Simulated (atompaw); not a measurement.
Tantalum (Ta), PAW, made with atompaw 4.2.0.5 (PBE, scalar-relativistic). Core [Kr] 4d10 4f14, reference 5s2 5p6 5d3 6s1.75 6p0.25. Waves: 5s (bound): rc 1.30 bohr; 6s (bound): rc 2.55 bohr; 5p (bound): rc 1.95 bohr; 6p (bound): rc 2.55 bohr; 5d (bound): rc 2.55 bohr; 5d channel at 0.6 Ry: rc 2.55 bohr. Local part: troulliermartins scheme with l = 3 at 0 Ry, radius 1.85 bohr. Core correction: smooth core density matched at 2.45 bohr. Augmentation charge: sinc compensation charge, radius 2.10 bohr; PAW radius 2.55 bohr; waves and projectors: custom polynom2 7 10 vanderbiltortho.

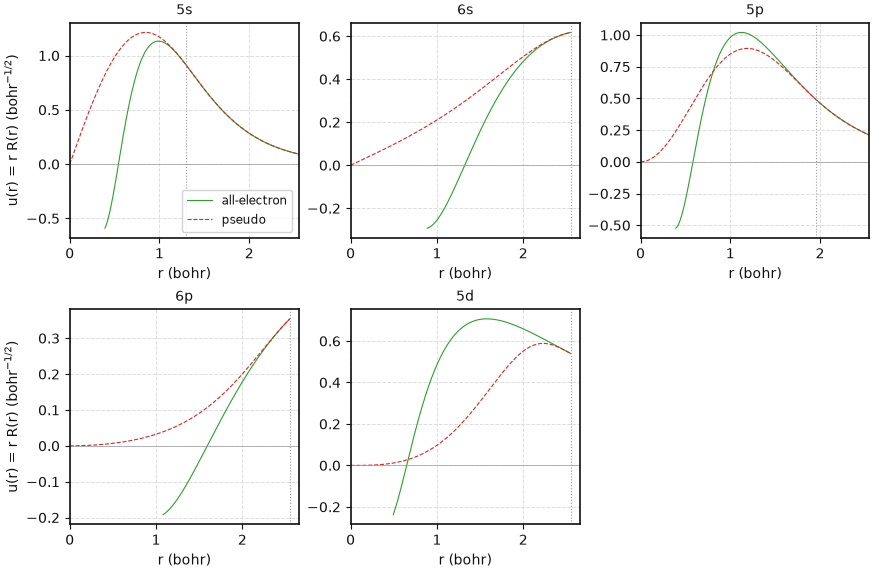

All-electron valence functions (solid) with their pseudo partners (dashed). Dotted lines mark the matching radii. The all-electron curves start outside the innermost oscillations, which aren't drawn.

Pseudo-waves: 5s has no node; 6s has no node; 5p has no node; 6p has no node; 5d has no node.

- Cutoffs needed: 30 Ry and 60 Ry (the cutoffs, on a coarse ladder, from which the occupation-weighted sum of valence levels, in a spherical-Bessel basis at the reference potential, stays within 10 and 1 mRy of its value at 400 Ry)
- Ghost test: ghost state below the valence levels: s at -118.0 eV (spherical-Bessel basis up to 400 Ry, 20 bohr box)
- Lowest eigenvalue of the overlap operator: 0.19 (s channel)
- Overlap eigenvalues printed by atompaw (projector basis): 0.112, 0.148, 0.675, 242, 1.17e+04, 7.25e+04
- Share of each valence orbital outside the PAW sphere: 5s 0 %, 6s 72 %, 5p 1 %, 6p 93 %, 5d 30 %

Run time: the atompaw run behind this took 22 s (wall time) on one thread (processor not recorded).
